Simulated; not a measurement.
```xyz
4
Lattice="3.8878 0.0000 0.0000 0.0000 3.8878 0.0000 0.0000 0.0000 5.3986" Properties=species:S:1:pos:R:3 pbc="T T T"
Ti    1.9439    1.9439    2.6993
Mn    0.0000    0.0000    0.0000
S     1.9439    0.0000    4.0598
S     0.0000    1.9439    1.3387
```

Space group P-4m2; a structure generated by program, which may or may not match a known phase; spin-polarised.

The calculation used DFT PBE, scalar-relativistic, plane waves, PAW.

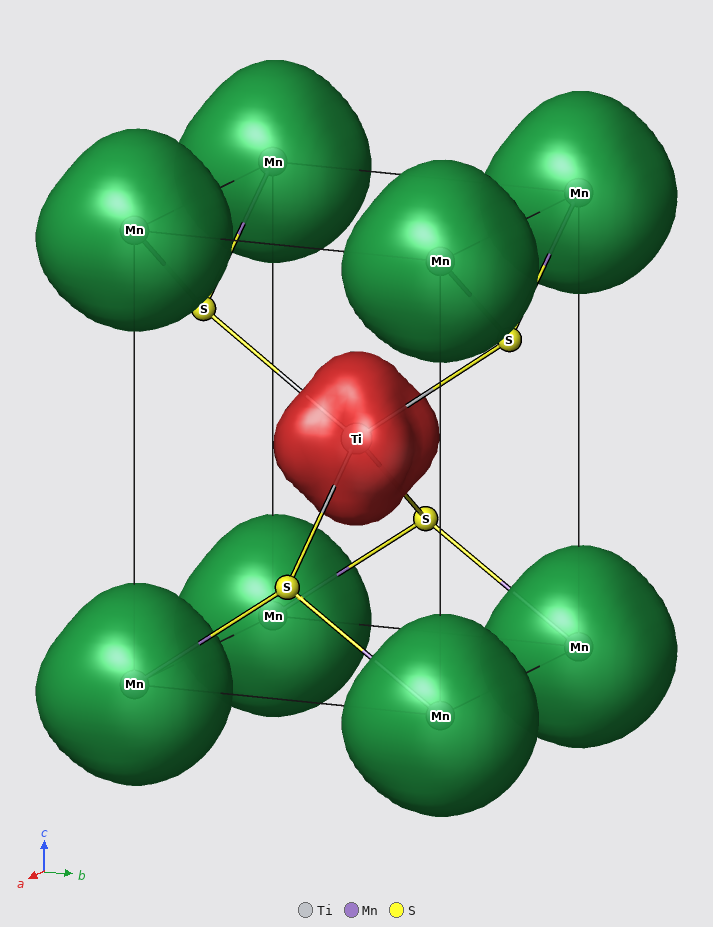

TiMnS$_{2}$. Isosurfaces of the spin density (up minus down) at +0.08 (green) and −0.08 e/Å³ (red), seen at an oblique angle. Sticks mark near contacts.

Core electrons are frozen (PAW), and the valence fields are smoothed inside the atomic spheres.

Describe the spin distribution.

The largest spin moments sit on Mn: +3.6 μB in one cell of 4 atoms, with smaller moments on other sites: Ti (up to −0.78 μB): parallel moments on the main sites in this solution. The cell of the calculation (4 atoms) carries 3.0 μB of net spin moment.

A run of the PBE cell relaxation behind this (4 atoms in its input) needed 16 min of wall time on one thread of Arm Neoverse N1, with a peak memory of 0.72 GiB. The host was shared, so the time is rough. The program was a development build.
